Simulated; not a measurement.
BSiH$_{6}$Cl: several calculations on one system

Part 1: Relaxation

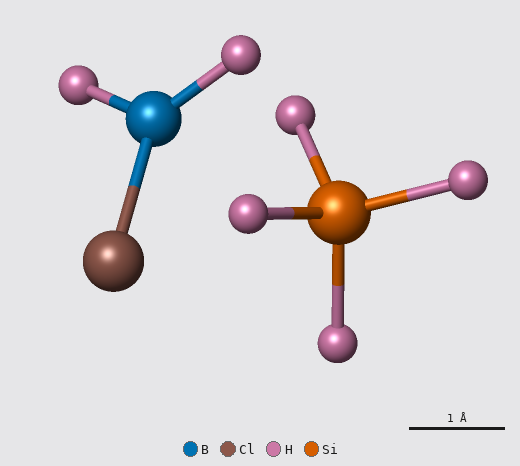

BSiH6Cl, before the relaxation. Style: ball-and-stick. Shown from a free direction.

The run was meant to prepare an end point of a later path (reaction) calculation, from a guessed geometry; whether the relaxed structure still is that end point isn't judged here.

These are results of RKS BLYP-D4/cc-pVDZ, not measurements.

Input
```yaml
crystal:
  periodic: [false, false, false]
  atoms:
    - { symbol: B, position_ang: [-0.031323, 0.37163, 0.185891] }
    - { symbol: Cl, position_ang: [0.001525, 1.292072, 1.771585] }
    - { symbol: H, position_ang: [1.023124, 0.207016, -0.37546] }
    - { symbol: H, position_ang: [-1.110268, 0.184365, -0.317377] }
    - { symbol: Si, position_ang: [0.124126, -2.671602, 0.97635] }
    - { symbol: H, position_ang: [-0.691571, -3.131517, -0.194764] }
    - { symbol: H, position_ang: [1.572203, -3.011517, 0.783741] }
    - { symbol: H, position_ang: [-0.400055, -3.253262, 2.257345] }
    - { symbol: H, position_ang: [0.006439, -1.195485, 1.08439] }
basis:
  gaussian: { orbitals: cc-pVDZ }
hamiltonian:
  xc: blyp
  dispersion: d4
relax:
  f_tol: 0.03
  max_steps: 50
```

Launched with:
```bash
dft run input.yaml --threads 1 --pin off --max-ram 2048MiB --backend cpu --events-out ev --progress --plain --runs-dir out
```

Predict the outcome.

The energy falls by 0.091 eV in 31 accepted moves (34 points after the start). The largest force component goes from 0.7 to 0.014 eV/Å. The line search rejected the trial steps at points 2, 23, 33 of the run, counted from 0. The forces were under the threshold at step 19 (counted from 0), but the run went on from there. The atom that moves furthest after the best rigid fit is Cl2 (0.72 Å). By element the largest moves are Cl 0.72 Å, H 0.62 Å, B 0.18 Å, Si 0.13 Å. Near-neighbour distances that change, for instance: B1–Cl2 1.834 → 1.772 Å, Si5–H9 1.485 → 1.508 Å. The run took 84 s on 1 thread of Arm Neoverse V2, on a shared host, peak memory 0.12 GiB.

Final geometry:

```xyz
9

B    -0.0602    0.5431    0.1265
Cl    0.5022    1.6415    1.3983
H     0.7738   -0.0552   -0.5076
H    -1.2442    0.4967   -0.0977
Si    0.1097   -2.7752    1.0470
H    -0.3226   -3.0779   -0.3590
H     1.6085   -2.7405    1.1301
H    -0.4350   -3.8131    1.9877
H    -0.4381   -1.4277    1.4463
```

After the run, drawn alike:

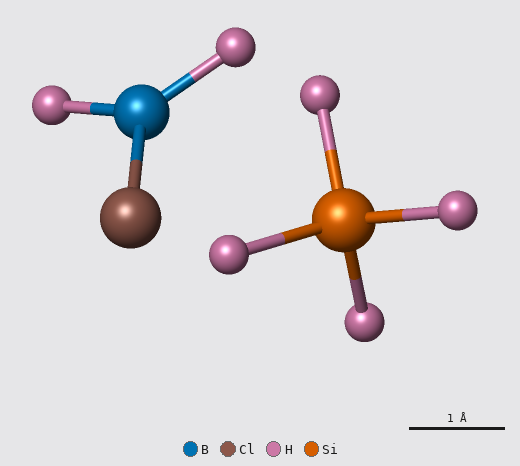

Part 2: Relaxation

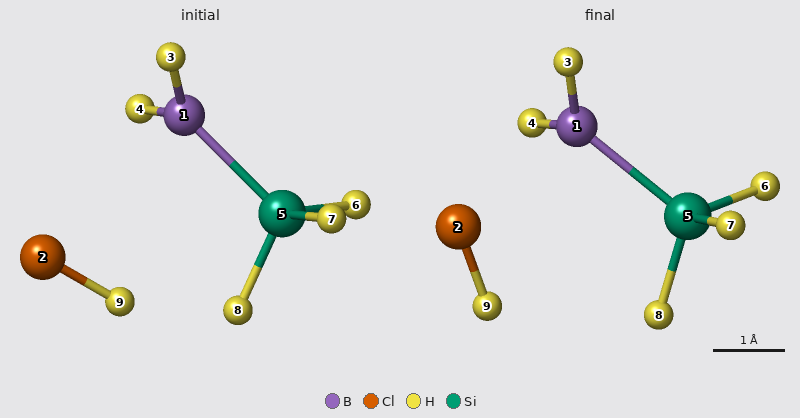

The structure of BSiH6Cl before (left) and after (right) a relaxation, at one scale.

Style: ball-and-stick. Shown at a tilt.

The run was meant to prepare an end point of a later path (reaction) calculation, from a guessed geometry; whether the relaxed structure still is that end point isn't judged here.

Method: RKS BLYP-D4/cc-pVDZ. (no spin polarisation; force threshold 0.03 eV/Å; at most 50 steps)

### Describe what moved and what it gained.

The atom that moves furthest after the best rigid fit is Cl2 (0.49 Å). By element the largest moves are Cl 0.49 Å, H 0.47 Å, B 0.19 Å, Si 0.09 Å. Near-neighbour distances that change, for instance: B1–Cl2 3.054 → 2.497 Å, B1–Si5 1.977 → 2.030 Å, Cl2–H9 1.350 → 1.312 Å, Si5–H8 1.526 → 1.519 Å. Over 14 geometry steps the energy falls by 10.2 kJ/mol. The largest force component goes from 0.75 to 0.019 eV/Å.

Part 3: Path

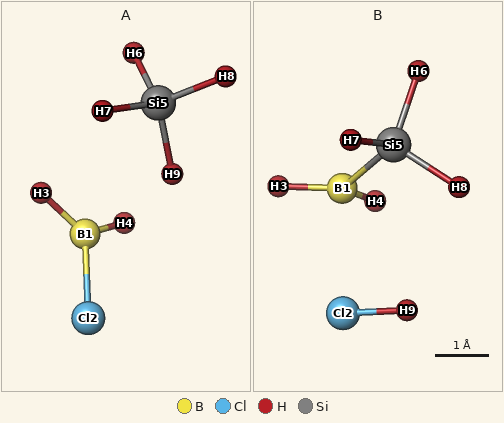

The two relaxed end points of a path for BSiH₆Cl, made up at the start of BH₂Cl and SiH$_{4}$. Style: ball-and-stick. Shown from a free direction.

All numbers below come from an electronic-structure code, RKS BLYP-D4/cc-pVDZ.

Settings: 5 movable images; climbing image; force threshold 0.05 eV/Å; iteration limit 60.

Start:
```xyz
9

B    -0.0914    0.5436    0.1355
Cl    0.5009    1.6431    1.3929
H     0.7276   -0.0463   -0.5254
H    -1.2812    0.4883   -0.0525
Si    0.1328   -2.7757    1.0406
H    -0.3398   -3.0781   -0.3524
H     1.6332   -2.7292    1.0780
H    -0.3747   -3.8205    1.9944
H    -0.4132   -1.4337    1.4604
```

End:
```xyz
9

B    -0.0868   -0.4824   -0.1421
Cl    0.2820    0.6525    2.0510
H     0.7930    0.1441   -0.6922
H    -1.2262   -0.0847   -0.2582
Si    0.2238   -2.3897    0.4793
H    -0.2808   -3.3714   -0.5541
H     1.6629   -2.7361    0.7724
H    -0.5524   -2.6687    1.7546
H    -0.3213   -0.2719    2.7610
```

Q: Predict the minimum-energy path and its barrier.

A: The highest point, image 4, lies 1.32 eV above the start and 0.25 eV above the end; the end is at +1.07 eV relative to the start. Breaking: B1–Cl2 (1.77 → 2.38 at the top → 2.50 Å), Si5–H9 (1.51 → 2.11 at the top → 3.16 Å). Forming: B1–Si5 (3.45 → 2.09 at the top → 2.03 Å), Cl2–H9 (3.21 → 1.44 at the top → 1.31 Å). The band is converged.

Energies of the converged images:

```
image  path (Å)  E (eV)
    0      0.00   0.000
    1      0.88   0.005
    2      1.76   0.031
    3      2.65   0.339
    4      3.53   1.320
    5      4.41   1.174
    6      5.29   1.067
```

The geometry at the top of the path:

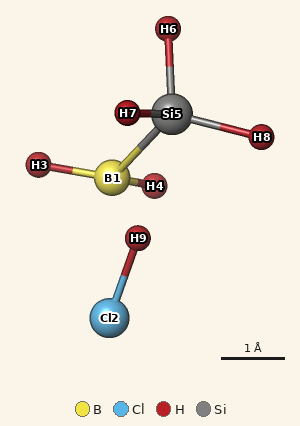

Limits of the set-up: the start holds two separate molecules, 2.4 Å apart at their closest, whose relative position is a soft coordinate.

Cost: 6.6 min on 1 thread of Arm Neoverse V2, on a shared host, peak memory 0.13 GiB.
